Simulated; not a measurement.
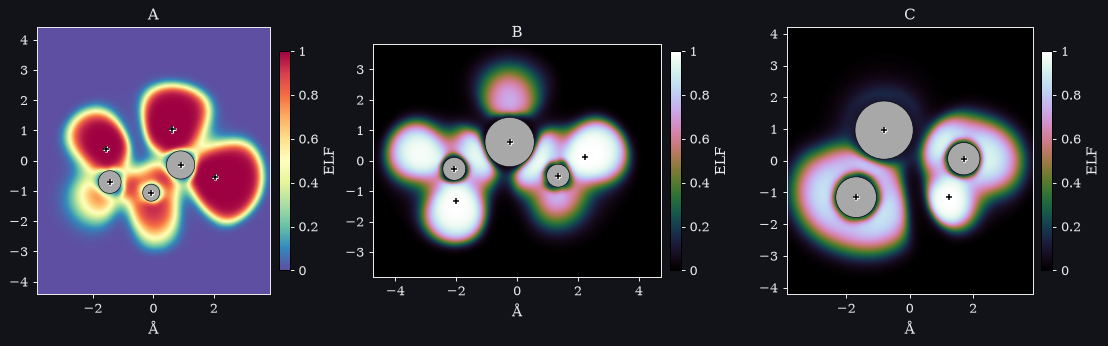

The ELF of 3 systems, each on a plane through atoms (crosses mark nuclei in the plane; grey discs cover the cores).

All numbers below come from RKS PBE0-D4/def2-TZVPP.

System 1: BrCl$_{3}$GaH, the plane of atoms Ga1, Cl2 and H5. The product side of a reaction path; geometry: PBE0-D4/def2-TZVP.

```xyz
6

Ga   -0.2045   -0.7465    0.2144
Cl   -0.3092    1.7163   -0.8051
Cl   -0.5236   -1.8354   -1.5848
Cl   -1.8019   -0.5682    1.6076
H     0.8975    1.9037   -0.3962
Br    1.9418   -0.4699    0.9641
```

System 2: CH$_{5}$BO···SiH$_{4}$, the plane of atoms O2, C3 and H9. The reactant side of a reaction path; geometry: PBE0-D4/def2-TZVP.

```
atom    x (Å)    y (Å)    z (Å)
   B  -0.8010   0.5141   1.3328
   O   0.3172   1.2491   1.2945
   C   0.7323   1.9316   0.1289
   H  -1.0626  -0.0282   2.3665
   H  -1.5042   0.4301   0.3576
   H   0.1616  -1.9553   0.4693
  Si  -0.0503  -2.0872  -0.9954
   H   0.8434   2.9919   0.3632
   H   0.0091   1.8088  -0.6823
   H   1.7009   1.5379  -0.1857
   H   0.6698  -3.2894  -1.4874
   H  -1.5000  -2.2205  -1.2810
   H   0.4839  -0.8828  -1.6810
```

System 3: C$_{2}$H$_{7}$AlClF, the plane of atoms C2, Al1 and C3. A transition-state structure; geometry: PBE0-D4/def2-TZVP.

```xyz
12

Al   -0.5568   -0.3342    0.2066
C     1.1093    0.3448    1.1272
C    -0.4922   -0.7611   -1.6808
F    -1.5313   -1.1843    1.2429
H    -0.1623    1.4659    0.9180
Cl   -1.3770    1.9862    0.4410
H     1.8701    0.6752    0.4165
H     1.4258   -0.6314    1.5240
H     1.1559    0.9996    2.0053
H    -0.0329    0.0432   -2.2603
H     0.0878   -1.6712   -1.8622
H    -1.4964   -0.9329   -2.0782
```

Question: Match each panel to its system.

Answer: Panel A is system 2, CH$_{5}$BO···SiH$_{4}$: the plane holds B, O, C and H. B–O (1.34 Å): the ELF peaks at about 0.90 between the atoms (a polar covalent bond). Panel B is system 3, C$_{2}$H$_{7}$AlClF: the plane holds Al, C and H. C–Al (1.94 Å): the ELF peaks at about 0.95 between the atoms (a polar covalent bond). Panel C is system 1, BrCl$_{3}$GaH: the plane holds Ga, Cl, H and Br. Ga–Br (2.29 Å): the ELF peaks at about 0.75 in the valence shell of Br, 1.1 Å from its nucleus, and is about 0.70 at the midpoint.

Run times: 3 timed runs behind this (PBE0-D4/def2-TZVPP; inputs of 6 to 13 atoms) took 1.8 to 2.7 s of wall time each, on 4 to 8 threads of various Arm Neoverse and Intel Xeon processors. Launch command of the longest: `dft run in.yaml --threads 4 --pin off --events-out ev --progress --plain --max-ram 9574MiB`. The hosts were shared with other jobs. The program was a development build.
